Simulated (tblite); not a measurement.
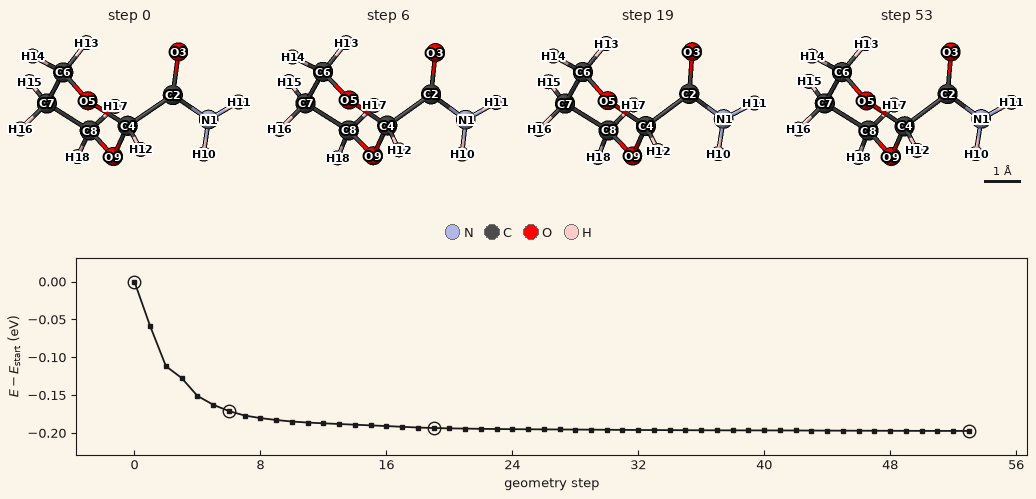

Frames of a relaxation of C$_{5}$H$_{9}$NO$_{3}$, marked on the history of the run. A ball-and-stick model, seen from a free direction.

All numbers below come from GFN2-xTB geometry optimisation, gas phase in tblite. 

Describe the path.

The atom that moves furthest after the best rigid fit is H11 (0.14 Å). Largest moves by element: H 0.14 Å, N 0.13 Å, O 0.13 Å, C 0.07 Å. Some distances before and after: C4–O5 1.429 → 1.389 Å, C2–O3 1.243 → 1.207 Å, N1–C2 1.374 → 1.349 Å, C7–H15 1.103 → 1.089 Å. Bond angles that change, for instance: N1–C2–O3 119.3° → 124.0°, C2–C4–H12 103.7° → 107.5°, N1–C2–C4 115.2° → 111.7°. After 53 geometry steps the energy has fallen by 0.197 eV. From step 0 to 6: O5 moves most (0.08 Å), energy −0.171 eV. From step 6 to 19: H10 moves most (0.09 Å), energy −0.022 eV. From step 19 to 53: H11 moves most (0.09 Å), energy −0.004 eV.

```tsv
step	E − E(0), eV
0	0.0000
1	-0.0589
2	-0.1117
3	-0.1273
4	-0.1509
5	-0.1626
6	-0.1710
7	-0.1768
8	-0.1803
9	-0.1828
10	-0.1848
12	-0.1872
15	-0.1899
17	-0.1918
19	-0.1934
21	-0.1941
24	-0.1949
26	-0.1952
28	-0.1954
30	-0.1957
33	-0.1961
35	-0.1963
37	-0.1964
39	-0.1965
42	-0.1966
44	-0.1968
46	-0.1969
48	-0.1970
51	-0.1972
53	-0.1972
```

Time and hardware: the GFN2-xTB geometry optimisation behind this (18 atoms in its input) needed 0.34 s of wall time on one thread of Intel Xeon Platinum 8488C, with a peak memory of 0.18 GiB. The host was shared with other jobs, which can slow a run.
